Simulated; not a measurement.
**Frequency calculation of GaH5Se**

GaH5Se, computed with HF/def2-SV(P), RHF.

The geometry was optimised with HF/def2-SV(P). Figures and captions count atoms from 1; the log counts them from 0 in places.

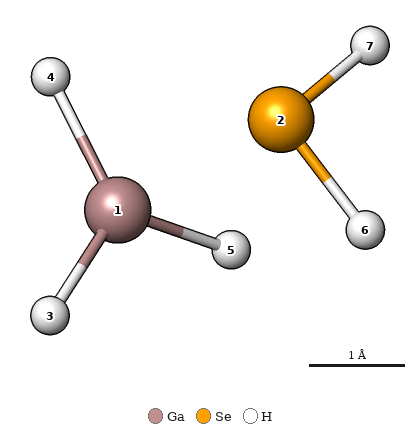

Figure 1. The structure (ball-and-stick view, seen at a tilt; atoms are numbered from 1 in the order of the input). Sticks mark near contacts.

**Key numbers**

```tsv
quantity	value
outcome	converged
total energy	−4325.414113 hartree
basis functions	74
largest force	0.002 eV/Å
zero-point energy	0.037359 hartree
dipole moment	2.85 D
wavenumbers, lowest and highest	75 and 2584 cm⁻¹
hardware	1 thread of Intel Xeon @ 2.50GHz (Skylake/Cascade Lake), 64 GiB of memory available, shared host
wall time	73 s
peak memory	0.16 GiB
```

**Input file**
```yaml
crystal:
  periodic: [false, false, false]
  atoms:
    - {symbol: Ga, position_ang: [-0.849851, -0.713575, -0.634595]}
    - {symbol: Se, position_ang: [0.879826, 0.709175, 1.300866]}
    - {symbol: H, position_ang: [-0.373910, -2.154372, -0.177380]}
    - {symbol: H, position_ang: [-2.196689, -0.112987, -0.054591]}
    - {symbol: H, position_ang: [-0.205037, -0.060428, -1.927627]}
    - {symbol: H, position_ang: [2.157404, 0.431695, 0.644973]}
    - {symbol: H, position_ang: [0.769271, 2.041699, 0.707944]}
basis:
  gaussian:
    orbitals: def2-SV_P_.json
hamiltonian:
  xc: hf
phonons:
  temperatures: {t_min: 100, t_max: 600, t_step: 100}
```

Run as:
```bash
dft run run.yaml --threads 1 --pin off --max-ram 2610MiB --events-out events.jsonl --progress --plain --runs-dir runs
```

**What the program printed**
```
Functional definition: HF
  name "HF"
  exchange = exact_x
  correlation = 0
835 factors; integrals over basis functions are off by at most 3.3e-4 eV
mean field evaluation 1: about -117699.5581 eV, gradient 1.3e1 eV
mean field evaluation 2: about -117699.5776 eV, gradient 1.3e1 eV
mean field evaluation 4: about -117700.5034 eV, gradient 1.9e0 eV
mean field evaluation 8: about -117700.5141 eV, gradient 6.1e-5 eV
mean field -117700.51410949 eV, -4325.4141132497 hartree, gradient 1.9e-5 eV, S^2 0.000000; 0 other end points of the search recorded, 0 dependent functions left out
the calculation of the forces begins
reference -117700.51410949 eV, -4325.4141132497 hartree; 35, 35 occupied and 39, 39 virtual orbitals, 835 factors
these checks for a lower state are left out or cut short: stability, starts, cluster_reference, orbital_swaps, neighbouring_geometries, increment
835 factors; integrals over basis functions are off by at most 3.3e-4 eV
mean field evaluation 16: about -117700.5141 eV, gradient 8.7e-7 eV
mean field -117700.51405461 eV, -4325.4141112332 hartree, gradient 8.6e-7 eV, S^2 0.000000; 0 other end points of the search recorded, 0 dependent functions left out
[... from here on the field's lines of each further geometry are left out, up to the last ...]
the calculation of the forces begins
reference -117700.51409473 eV, -4325.4141127074 hartree; 35, 35 occupied and 39, 39 virtual orbitals, 835 factors
these checks for a lower state are left out or cut short: stability, starts, cluster_reference, orbital_swaps, neighbouring_geometries, increment
835 factors; integrals over basis functions are off by at most 3.3e-4 eV
mean field -117700.51409486 eV, -4325.4141127124 hartree, gradient 1.4e-6 eV, S^2 0.000000; 0 other end points of the search recorded, 0 dependent functions left out
the calculation of the forces begins
reference -117700.51409486 eV, -4325.4141127124 hartree; 35, 35 occupied and 39, 39 virtual orbitals, 835 factors
Total energy: -117700.51410949 eV, -4325.4141132497 hartree
Atom 0 at    -0.849851    -0.713575    -0.634595 Å, force    -0.000479    -0.000621    -0.000147 eV/Å
Atom 1 at     0.879826     0.709175     1.300866 Å, force    -0.000878    -0.001714    -0.000247 eV/Å
Atom 2 at    -0.373910    -2.154372    -0.177380 Å, force    -0.000390     0.001362     0.000573 eV/Å
Atom 3 at    -2.196689    -0.112987    -0.054591 Å, force     0.001381    -0.000041    -0.000118 eV/Å
Atom 4 at    -0.205037    -0.060428    -1.927627 Å, force     0.000106     0.000050     0.000321 eV/Å
Atom 5 at     2.157404     0.431695     0.644973 Å, force     0.000412     0.000672    -0.000347 eV/Å
Atom 6 at     0.769271     2.041699     0.707944 Å, force    -0.000152     0.000292    -0.000036 eV/Å
Dipole moment:     0.426804     0.361978     0.198570 e Å
Vibrations: 74.68 83.94 271.44 287.74 458.46 497.40 756.38 804.05 806.66 1177.91 1993.93 1998.16 2029.15 2574.38 2584.48 cm⁻¹, zero-point energy 1.016593 eV
```

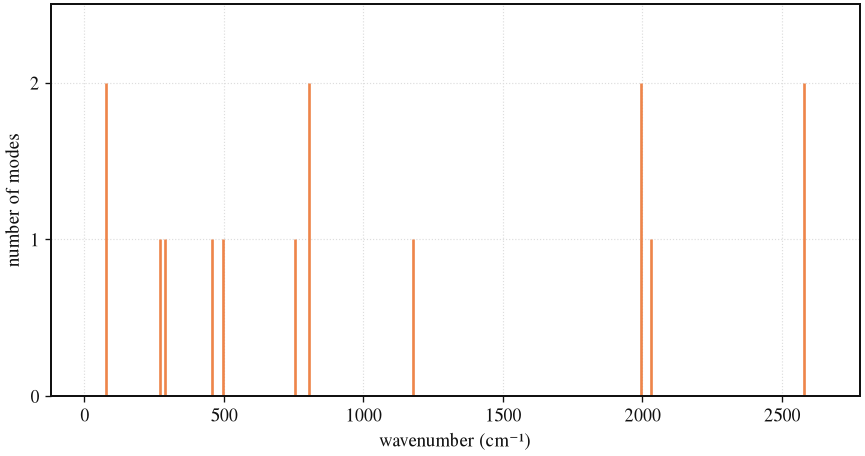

Figure 2. Harmonic vibrational wavenumbers from the force constants; neighbouring modes closer than 11 cm⁻¹ are counted in one stick. 15 modes from 75 to 2584 cm⁻¹, none imaginary.

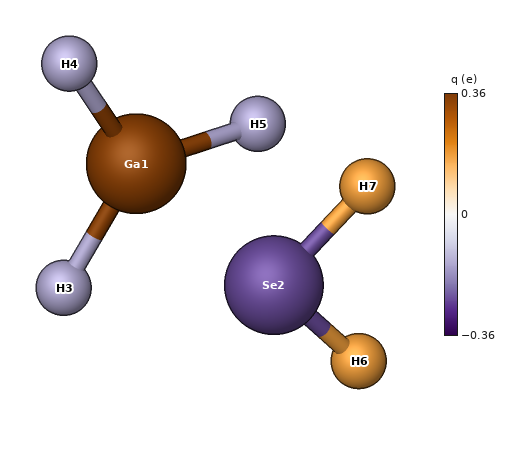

Figure 3. Mulliken charges, as the colour of each atom (ball-and-stick view, seen at a tilt; atoms are numbered from 1 in the order of the input). By element: Ga +0.34, Se −0.25 and H −0.15 to +0.18 e.
